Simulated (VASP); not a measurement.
# Electron bands of 2H-MoTe₂ monolayer under strain

2H-MoTe₂ monolayer; a = 3.497 Å in the plane. Computed with PBE and spin–orbit coupling in VASP (a plane-wave cutoff of 350 eV and 12 × 12 × 1 k-points). Changes of the cell edges count from the unstrained cell. Each panel has its zero at its own valence-band top.

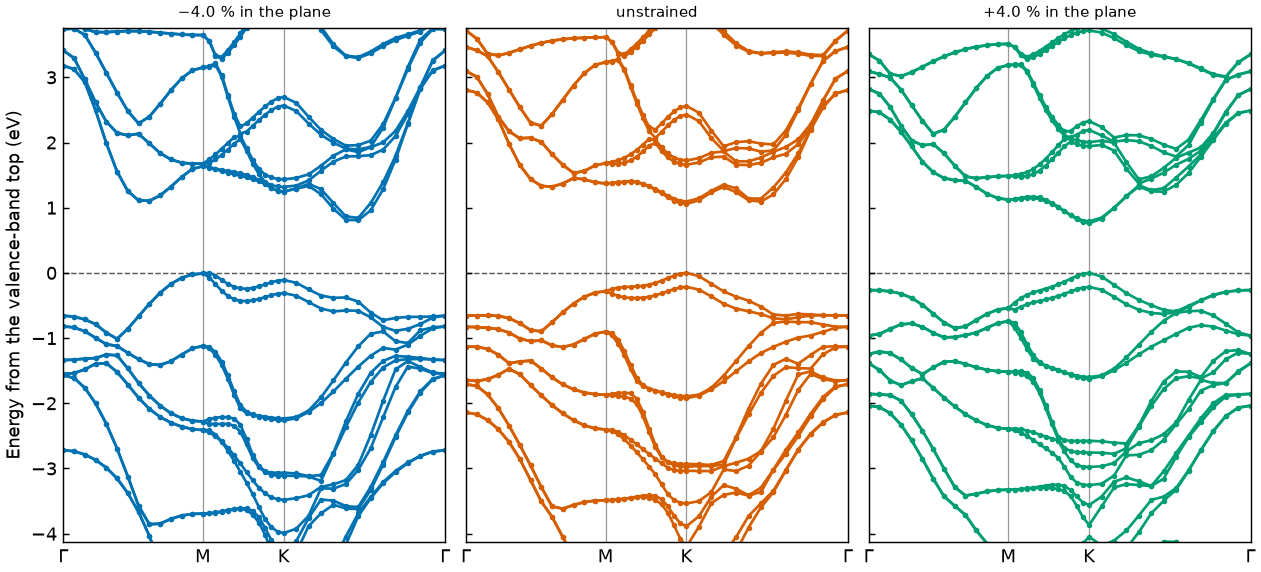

| cell | gap on the path (eV) | smallest vertical gap (eV) | valence top | conduction bottom |
| --- | --- | --- | --- | --- |
| −4.0 % in the plane | 0.81 | 1.19 | between M and K (about 8 % of the way from M) | between K and Γ (about 46 % of the way from K) |
| unstrained | 1.06 | 1.06 | K | K |
| +4.0 % in the plane | 0.76 | 0.76 | K | K |

The gap on this path is largest in the unstrained cell, 1.06 eV, and smallest at +4.0 % in the plane, 0.76 eV. Gaps from PBE tend to fall short of measured ones, often by a third or more.

Measured cost of the runs behind these results (VASP, SCF and bands, PBE+D3(BJ), spin-orbit, Te2Mo, 3 atoms, k-mesh 12×12×1, cutoff 350 eV): 3 runs, 47 to 69 s each, on 4 MPI ranks of Intel Xeon 6975P-C (Granite Rapids), shared host.
